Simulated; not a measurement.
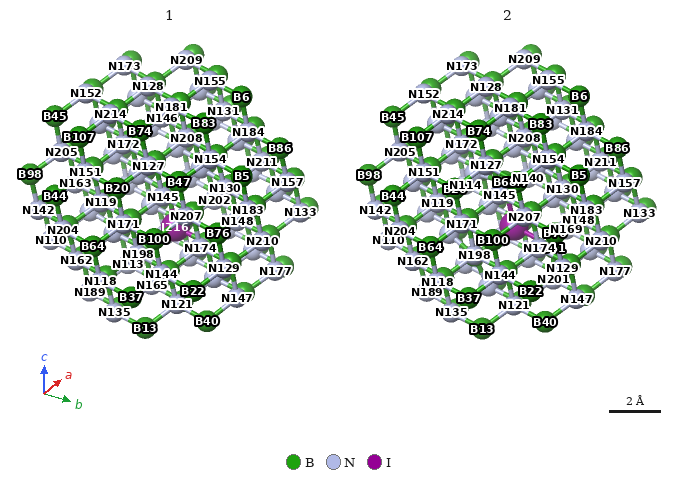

Two geometries of a defect cell of composition B108N107I (cell charge +1), drawn at one scale. One is the start of a relaxation, the other its converged end. Style: ball-and-stick. Shown: the atoms within 5.8 Å of the atom that moves most (axes of the cell of the calculation (origin shifted)), from a free direction.

Method: DFT, PBEsol, PAW, plane waves. Set-up: plane-wave cutoff 420 eV; k-point mesh 1 × 1 × 1; mesh shifted by (0.25, 0.25, 0.25); collinear spin; atoms relaxed in a fixed cell; force threshold 0.03 eV/Å; at most 80 steps.

Which one is relaxed?

Answer. Structure 2 is the relaxed one. After 6 geometry steps the energy has fallen by 27.180 eV per cell of the calculation. Largest force component: 25 eV/Å at the start, 0.026 eV/Å at the end. The atom that moves furthest is a B atom (0.47 Å along [1 −1 1]). By element the largest moves are B 0.47 Å, N 0.15 Å, I 0.07 Å. The cell doesn't change. Near-neighbour distances that change, for instance: B–I 1.493 → 1.999 Å, B–I 1.536 → 2.007 Å, B–I 1.643 → 2.017 Å, B–B 2.576 → 2.267 Å. Bond angles that change, for instance: B–N–B 113.7° → 95.5°, N–B–I 112.1° → 95.3°, N–B–I 112.3° → 96.7°. The run took 29 s on 1 × NVIDIA GB300 Max-Q with 8 threads of Arm Neoverse-V2, peak memory 2.6 GiB.

Limits of the set-up: the cell is charged, on a uniform background, and energies carry no finite-size correction.
